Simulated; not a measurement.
# TiAs (zincblende): response to moved atoms and strain

Aim: move atoms of TiAs (zincblende) or strain its cell, and read the forces, the stress and the rise in energy. The cell was built by placing the elements on the sites of a structure type; the runs don't test whether it is the stable form.

Method: DFT PBE, scalar-relativistic, plane waves, PAW.

1 further run of the same task is left out (it didn't finish). Runs told in other sessions of the task aren't counted.

## Step 1: The starting structure

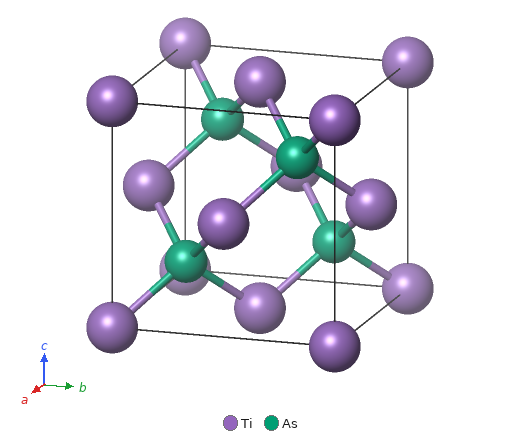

The starting structure, seen slightly off an axis (titanium purple, arsenic teal). Atoms on the faces are drawn again on the opposite ones. The cell drawn here is the conventional one.

As a file:

```
Ti As
1.0
     0.00000    2.88078    2.88078
     2.88078    0.00000    2.88078
     2.88078    2.88078    0.00000
Ti As
1 1
Direct
  0.00000 0.00000 0.00000
  0.25000 0.25000 0.25000
```

This cell comes from an earlier session at PBE: 23.907 Å³/atom at 0.02 GPa, on a 12×12×12 mesh.

The changes: atom 2 (As) moved 0.2 Å along z; atom 1 (Ti) moved 0.08 Å along z; strain e2 = +0.02, atoms carried along; strain e6 = +0.03, atoms carried along; all atoms moved at random (σ = 0.06 Å), cell strained at random (1 %); all atoms moved at random (σ = 0.06 Å), cell strained at random (1 %).

## Step 2: Atom 2 (As) moved 0.2 Å along z

Contents of input.yaml:

```yaml
crystal:
  lattice:
    - [0.0, 2.8807752709, 2.8807752709]
    - [2.8807752709, 0.0, 2.8807752709]
    - [2.8807752709, 2.8807752709, 0.0]
  atoms:
    - { symbol: Ti, position: [0.0, 0.0, 0.0] }
    - { symbol: As, position: [0.2847128778, 0.2847128778, 0.2152871222] }
basis:
  ecutwfc: 420
  ecutrho_ratio: 4
kpoints:
  mp_grid: { grid: [12, 12, 12] }
hamiltonian:
  xc: pbe
scf:
  occupations: { method: gaussian, width: 0.05 }
output:
  forces: true
  stress: true
  eigenvalues: true
  write_density: true
  write_potential: true
  elf: true
  volumetric_format: npy
```

Launch:

```
> dft run input.yaml --threads 2 --pin off --max-ram 2662MiB --backend cpu --events-out ev --progress --plain --runs-dir out
```

Standard output:

```text
Warning: RAYON_NUM_THREADS=2 ignored (pool sized by the plan → 2); use --threads N
Engine: dft, aarch64-unknown-linux-gnu
Pseudopotentials: kind: paw
Pseudopotential: Ti, paw, valence charge 12, recommended cutoff 420 eV (normal), Ti.paw
Pseudopotential: As, paw, valence charge 15, recommended cutoff 420 eV (normal), As.paw
Functional definition: PBE
  parameter kappa = 0.804
  parameter beta = 0.06672455060314922
  exchange = pbe_x(kappa = kappa, mu = beta*pi^2/3)
  correlation = pbe_c(beta = beta)
Crystal: 2 atoms, lattice volume = 47.814 Å³
Basis set: ecut = 420 eV, 941 PW (Γ), exchange–correlation on 60×60×60 points (8 copies of the dense FFT grid, shifted against one another)
Bands: 18, of which v1, the nominal top of the filled ones, is band 14 counted from 1 (13 counted from 0)
Symmetry: 4 space group operations
Space group: Imm2 (ITA 44), of the structure as read, at distance tolerance 3.6e-5 Å
k-points: 280 of 1728 (time reversal used)
Non-local potential: Ti, projectors of the file, l = 0: 3, l = 1: 2, l = 2: 3, l = 3: 1
Non-local potential: As, projectors of the file, l = 0: 2, l = 1: 2, l = 2: 3, l = 3: 1
PAW form: soft (Blöchl's): semilocal exchange-correlation on the pseudo side does not see the compensation charge
PAW one-centre angular grid: Ti, 590 points (default); XC on 64 Gauss nodes
PAW one-centre angular grid: As, 590 points (default); XC on 64 Gauss nodes
Initial density: superposition of atomic densities (neutral atoms: chi_scale 0, normalization atom), corrected by the library's trained network
Initial wavefunctions: pseudopotential atomic-orbital guess
Functional: x = pbe(κ = 0.804, μ = 0.2195149727645171), c = pbe(β = 0.06672455060314922)
SCF iter   1: F=—  HF=-7356.216184 eV  |F-HF|=—  |Δ(HF+E_count)|=         —  Δρ=4.68e-3  dr2=9.32e-3  ethr=1.77e-3  ⟨swp⟩=5.8  Hψ=22025  notcnv=0
preconditioner: auto → Kerker (q_TF=auto, 2.480 Å⁻¹)  [metal: Δε(μ)=0.013 eV  Ē_g=5.761 eV  σ=0.050 eV  W_gap=0.15  n_scr=14 (ndim 8)  ℏωp=16.1 eV  f_vac=0.009  D(μ)=2.02/eV (n_scr^D=14)]
SCF iter   2: F=—  HF=-7356.216007 eV  |F-HF|=—  |Δ(HF+E_count)|=   1.77e-4  Δρ=2.79e-3  dr2=3.48e-3  ethr=3.45e-5  ⟨swp⟩=1.3  Hψ=7368  notcnv=0
SCF iter   3: F=—  HF=-7356.216106 eV  |F-HF|=—  |Δ(HF+E_count)|=   9.95e-5  Δρ=4.63e-4  dr2=1.62e-4  ethr=1.29e-5  ⟨swp⟩=2.6  Hψ=7660  notcnv=0
SCF iter   4: F=—  HF=-7356.216077 eV  |F-HF|=—  |Δ(HF+E_count)|=   2.94e-5  Δρ=2.66e-4  dr2=5.96e-5  ethr=6.01e-7  ⟨swp⟩=2.0  Hψ=7666  notcnv=0
SCF iter   5: F=—  HF=-7356.216089 eV  |F-HF|=—  |Δ(HF+E_count)|=   1.23e-5  Δρ=1.04e-4  dr2=6.83e-6  ethr=2.21e-7  ⟨swp⟩=2.0  Hψ=5909  notcnv=0
SCF iter   6: F=—  HF=-7356.216092 eV  |F-HF|=—  |Δ(HF+E_count)|=   2.79e-6  Δρ=2.57e-5  dr2=2.62e-7  ethr=2.53e-8  ⟨swp⟩=2.0  Hψ=8497  notcnv=0
SCF iter   7: F=-7356.216092 eV  HF=-7356.216092 eV  |F-HF|=5.39e-9  |Δ(HF+E_count)|=   3.01e-7  Δρ=5.71e-6  dr2=1.32e-8  ethr=3.70e-10  ⟨swp⟩=9.0  Hψ=33347  notcnv=0
SCF 1 converged in 7 iterations: F = -7356.216092 eV  dr2 = 1.32e-8
SCF converged after 7 iterations
Free energy (F): -7356.216092 eV
Harris-Foulkes:  -7356.216092 eV  (|F-HF|=5.39e-9)
Internal energy: -7356.213510 eV  (E = F + TS)
E sigma→0 (E₀):  -7356.214801 eV
Entropy (-TS):   -0.002583 eV (-1.291 meV/atom)
Fermi energy:    8.823950 eV
--- Per-component energies (eV) ---
  E_band       = -468.304588
  E_kinetic    = 375.070472
  E_local      = -3037.585604  (includes V_loc(G=0)·N_el)
  E_nonlocal   = -661.831906
  E_hartree    = 1497.674575
  E_xc         = -176.283861
  E_vxc        = -200.619769  (∫ρ·V_xc dr)
  E_paw        = -2882.822320  (= ΣΔE_a)
  E_vpaw       = 61.312369  (= ΣTr[D̂ρ^β])
  E_aug_tail   = 0.000136  (compensation charges beyond the density's cutoff)
  E_ewald      = -2470.435001
  E_smearing   = -0.002583  (= −TS)
  E_closure    = -0.000000  (closes the sum)
  Σ components = -7356.216092   (vs F -7356.216092, Δ=0.00e0)
--- Forces (eV/Å), atoms counted from 1 ---
  atom   1  Ti     0.00000000     0.00000000     1.62772347
  atom   2  As    -0.00000000    -0.00000000    -1.62772493
  max |Σ_I F_I| component: 1.46e-6 eV/Å
--- Stress (GPa, compression-positive) ---
        2.039633      -7.650990      -0.000000
       -7.650990       2.039633       0.000000
       -0.000000       0.000000      -0.070833
  P = ⅓ Tr σ = 1.3361 GPa (13.361 kbar)
--- Band table (eV; the first three rows and the last of 280) ---
  k-point 0: bands = ["-48.7704", "-26.2279", "-26.2105", "-26.1975", "-26.1636", "-26.1589", "-25.0201", "-25.0018", "-24.9576", "-2.6780", "6.1172", "6.2711", "6.5544", "9.2043", "9.2364", "11.5457", "12.8165", "13.5838"]
  k-point 1: bands = ["-48.7703", "-26.2274", "-26.2098", "-26.1963", "-26.1636", "-26.1589", "-25.0224", "-25.0033", "-24.9584", "-2.6263", "6.1412", "6.2041", "6.4762", "9.1890", "9.2256", "11.6517", "12.6923", "13.4751"]
  k-point 2: bands = ["-48.7700", "-26.2260", "-26.2079", "-26.1930", "-26.1638", "-26.1588", "-25.0295", "-25.0066", "-24.9606", "-2.4807", "5.9016", "6.2053", "6.4193", "9.1598", "9.2169", "11.5436", "12.6153", "13.1179"]
  k-point 279: bands = ["-48.7684", "-26.2122", "-26.1820", "-26.1787", "-26.1669", "-26.1581", "-25.0594", "-25.0454", "-24.9837", "-1.4755", "4.6410", "6.7237", "7.2422", "8.2246", "9.6543", "9.7917", "9.8193", "10.2776"]
```

Run time: 15 s. Hardware: 2 threads of Arm Neoverse V2, shared host; peak memory 0.52 GiB.

Result: volume 23.907 Å³/atom, pressure 1.34 GPa, no gap.

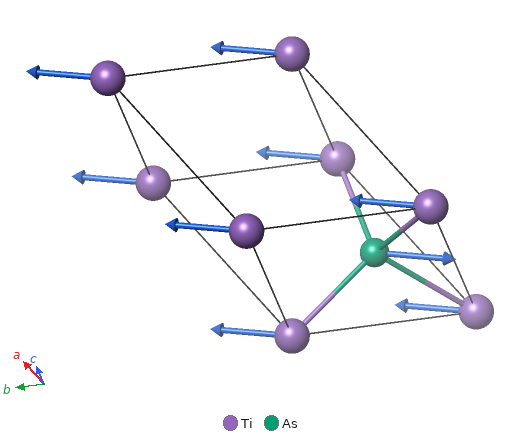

Forces on the atoms; the longest arrow is 1.63 eV/Å.

The maps below are laid out on this run's own conventional cell (a, b, c = 4.074, 4.074, 5.762 Å).

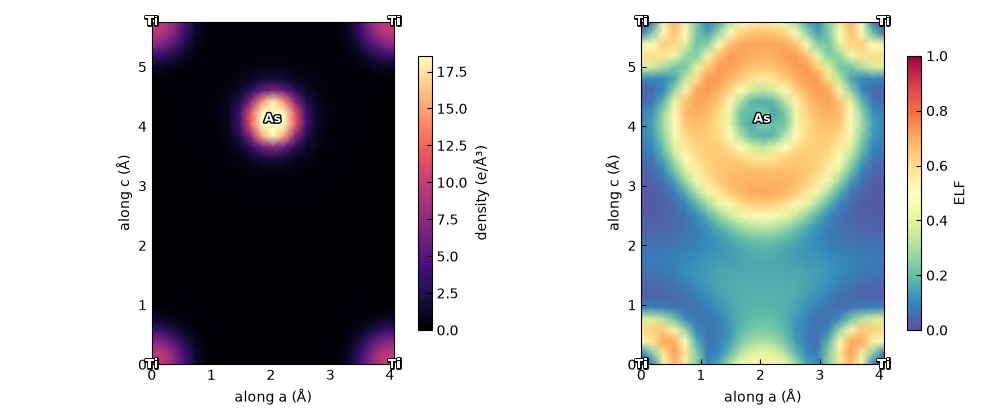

Density (left) and ELF (right) in a lattice plane of the grid's cell (edges 4.07 and 5.76 Å, at 0.000 of the third edge), which holds Ti and As. Only atoms in the plane are labelled; the density scale stops at 18.57 e/Å³. Both are smooth fields of the valence electrons: close to the nuclei they are not physical.

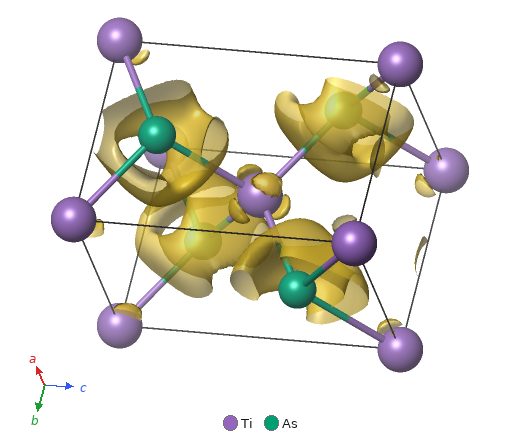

Surface of ELF = 0.67, drawn in one cell.

Maxima of ELF outside the ion cores: 0.73 on the As–Ti line, 1.0 Å from As.

## Step 3: Atom 1 (Ti) moved 0.08 Å along z

Contents of input.yaml:

```yaml
crystal:
  lattice:
    - [0.0, 2.8807752709, 2.8807752709]
    - [2.8807752709, 0.0, 2.8807752709]
    - [2.8807752709, 2.8807752709, 0.0]
  atoms:
    - { symbol: Ti, position: [0.0138851511, 0.0138851511, -0.0138851511] }
    - { symbol: As, position: [0.25, 0.25, 0.25] }
basis:
  ecutwfc: 420
  ecutrho_ratio: 4
kpoints:
  mp_grid: { grid: [12, 12, 12] }
hamiltonian:
  xc: pbe
scf:
  occupations: { method: gaussian, width: 0.05 }
output:
  forces: true
  stress: true
  eigenvalues: true
```

Launch:

```
> dft run input.yaml --threads 2 --pin off --max-ram 2662MiB --backend cpu --events-out ev --progress --plain --runs-dir out
```

Standard output, cut to the lines that bear on the results:

```text
Warning: RAYON_NUM_THREADS=2 ignored (pool sized by the plan → 2); use --threads N
[...]
Pseudopotentials: kind: paw
Pseudopotential: Ti, paw, valence charge 12, recommended cutoff 420 eV (normal), Ti.paw
Pseudopotential: As, paw, valence charge 15, recommended cutoff 420 eV (normal), As.paw
Functional definition: PBE
[...]
Crystal: 2 atoms, lattice volume = 47.814 Å³
Basis set: ecut = 420 eV, 941 PW (Γ), exchange–correlation on 60×60×60 points (8 copies of the dense FFT grid, shifted against one another)
Bands: 18, of which v1, the nominal top of the filled ones, is band 14 counted from 1 (13 counted from 0)
Symmetry: 4 space group operations
Space group: Imm2 (ITA 44), of the structure as read, at distance tolerance 3.6e-5 Å
k-points: 280 of 1728 (time reversal used)
[...]
SCF iter   1: F=—  HF=-7356.354073 eV  |F-HF|=—  |Δ(HF+E_count)|=         —  Δρ=4.23e-3  dr2=8.66e-3  ethr=1.77e-3  ⟨swp⟩=5.8  Hψ=21778  notcnv=0
[...]
SCF iter   7: F=-7356.353898 eV  HF=-7356.353898 eV  |F-HF|=1.75e-9  |Δ(HF+E_count)|=   2.84e-7  Δρ=4.48e-6  dr2=8.18e-9  ethr=3.70e-10  ⟨swp⟩=5.2  Hψ=20072  notcnv=0
[...]
SCF converged after 7 iterations
Free energy (F): -7356.353898 eV
[...]
E sigma→0 (E₀):  -7356.352675 eV
Entropy (-TS):   -0.002446 eV (-1.223 meV/atom)
Fermi energy:    8.815655 eV
[...]
--- Forces (eV/Å), atoms counted from 1 ---
  atom   1  Ti     0.00000000    -0.00000000    -0.65628949
  atom   2  As    -0.00000000    -0.00000000     0.65628699
[...]
--- Stress (GPa, compression-positive) ---
        0.367894       2.990502      -0.000000
        2.990502       0.367894       0.000000
       -0.000000       0.000000      -0.021926
  P = ⅓ Tr σ = 0.2380 GPa (2.380 kbar)
--- Band table (eV; the first three rows and the last of 280) ---
  k-point 0: bands = ["-48.7889", "-26.2042", "-26.1981", "-26.1925", "-26.1503", "-26.1496", "-25.0231", "-25.0133", "-24.9957", "-2.6672", "6.2172", "6.2966", "6.3956", "9.2126", "9.2165", "11.6439", "13.1449", "13.3792"]
[...]
```

Run time: 11 s. Hardware: 2 threads of Arm Neoverse V2, shared host; peak memory 0.53 GiB.

In short: volume 23.907 Å³/atom, pressure 0.24 GPa, a metal on this mesh.

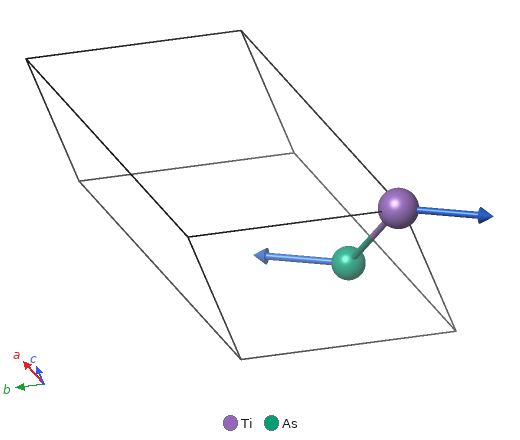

Forces on the atoms; the longest arrow is 0.66 eV/Å.

(Continued in part 2 of 2.)
